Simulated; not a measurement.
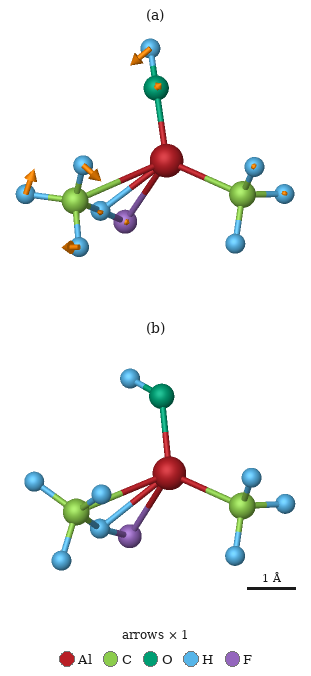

The structure of C₂H₈AlFO before (top) and after (bottom) a constrained relaxation, at one scale. The orange arrows give the displacements, at their true length.

Style: ball-and-stick. Shown at a tilt.

The reaction that was planned forms Al1–F6, C2–H5 and breaks Al1–C2, H5–F6 (atoms numbered from 1 in input order).

Level of theory: RKS PBE0-D4/def2-SVP.

The input:
```yaml
crystal:
  periodic: [false, false, false]
  atoms:
    - {symbol: Al, position_ang: [-0.611300, 0.225700, -0.083700]}
    - {symbol: C, position_ang: [1.212500, -0.123300, 1.257400]}
    - {symbol: C, position_ang: [-0.244100, -0.326600, -1.944300]}
    - {symbol: O, position_ang: [-1.472200, 1.530900, 0.404100]}
    - {symbol: H, position_ang: [-0.033500, -0.752400, 1.287800]}
    - {symbol: F, position_ang: [-1.094900, -1.337300, 1.248600]}
    - {symbol: H, position_ang: [1.326200, 0.016000, 2.332100]}
    - {symbol: H, position_ang: [1.587500, 0.802700, 0.805600]}
    - {symbol: H, position_ang: [1.892700, -0.913600, 0.943200]}
    - {symbol: H, position_ang: [0.407000, -1.201300, -1.978000]}
    - {symbol: H, position_ang: [0.239600, 0.464600, -2.518600]}
    - {symbol: H, position_ang: [-1.158500, -0.590500, -2.479800]}
    - {symbol: H, position_ang: [-2.050900, 2.205100, 0.725500]}
basis:
  gaussian: {orbitals: def2-SVP}
hamiltonian: {xc: pbe0, dispersion: d4}
relax: {f_tol: 0.04, max_steps: 150, escape_saddle: false, constraints: [{distance: [0, 5]}, {distance: [1, 4]}, {distance: [0, 1]}, {distance: [4, 5]}]}
```

Run as
```bash
dft run in.yaml --threads 8 --pin off --events-out ev --progress --plain --max-ram 19148MiB
```

### What changed between the two?

After 17 accepted moves (21 points after the start) the energy has fallen by 22.3 kJ/mol. The largest force component left free by the constraints goes from 1 to 0.019 eV/Å. The line search rejected the trial steps at points 8, 12, 18, 19 of the run, counted from 0. The forces were under the threshold at step 9 (counted from 0), but the run went on from there. The atom that moves furthest after the best rigid fit is H7 (0.58 Å). Largest moves by element: H 0.58 Å, O 0.17 Å, F 0.10 Å, C 0.06 Å, Al 0.06 Å. Near-neighbour distances that change, for instance: Al1–H5 1.781 → 1.908 Å, Al1–O4 1.638 → 1.695 Å, Al1–C3 1.975 → 1.926 Å, C2–H8 1.096 → 1.110 Å. Among the angles between lasting bonds that change: Al1–O4–H13 172.7° → 127.6°, Al1–C2–H9 116.0° → 131.5°, Al1–C2–H7 129.9° → 115.3°. The run took 58 s on 8 threads of Intel Xeon @ 2.50GHz, with other jobs on the host.
